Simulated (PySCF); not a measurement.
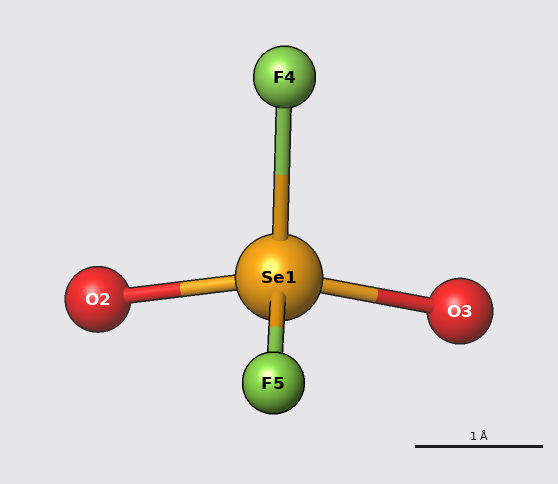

The view is orthographic, and the bar gives the scale. The geometry was computed by an optimisation with PBE/def2-SVP.

Reconstruct the coordinates (Å) as seen: x to the right, y up, z towards the viewer, origin at the mean of the atomic positions.

```xyz
5
SeO2F2
Se   0.00  -0.06  -0.19
O   -1.44  -0.24  -0.87
O    1.44  -0.33  -0.84
F    0.04   1.53   0.55
F   -0.04  -0.90   1.35
```

Cost: the run behind this (5 atoms in its input) took 77 s on 2 threads of Arm Neoverse N1. The host was shared with other jobs, which can slow a run.
